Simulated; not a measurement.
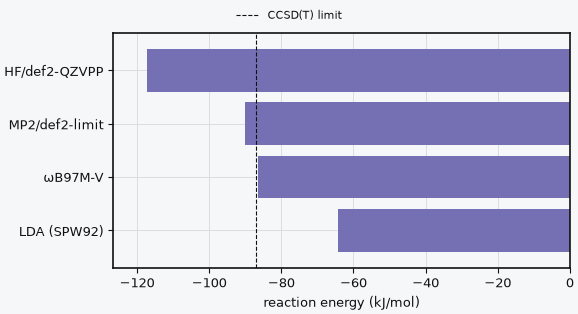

Electronic reaction energy of SiPH₅SO (OP([SiH3])S) + CH₄OZn (O[CH2][ZnH]) → CH₆OSiZn ([SiH3]O[CH2][ZnH]) + PH₃SO (OPS) (SMILES in brackets) at several levels (functionals in def2-TZVPP unless a basis is named), isolated molecules at PBE0-D4 triple-zeta geometries, minima by their frequencies, no zero-point or thermal terms. The line is frozen-core CCSD(T) at the basis limit (MP2 extrapolated from triple and quadruple zeta, plus CCSD(T) less MP2 in a smaller set). Choice of cores on heavy atoms: Zn/Cu 3s3p.

Which level comes closest to the line (CCSD(T) limit), and which misses most?

Answer. Closest ωB97M-V (−86.6 kJ/mol), against −87.1 kJ/mol; farthest HF/def2-QZVPP (−117.2 kJ/mol).

What range do the values span, the line included?

Answer. From −117.2 kJ/mol (HF/def2-QZVPP) to −64.4 kJ/mol (LDA (SPW92)).

Caveats: no scalar relativity up to krypton; one conformer of each flexible molecule.
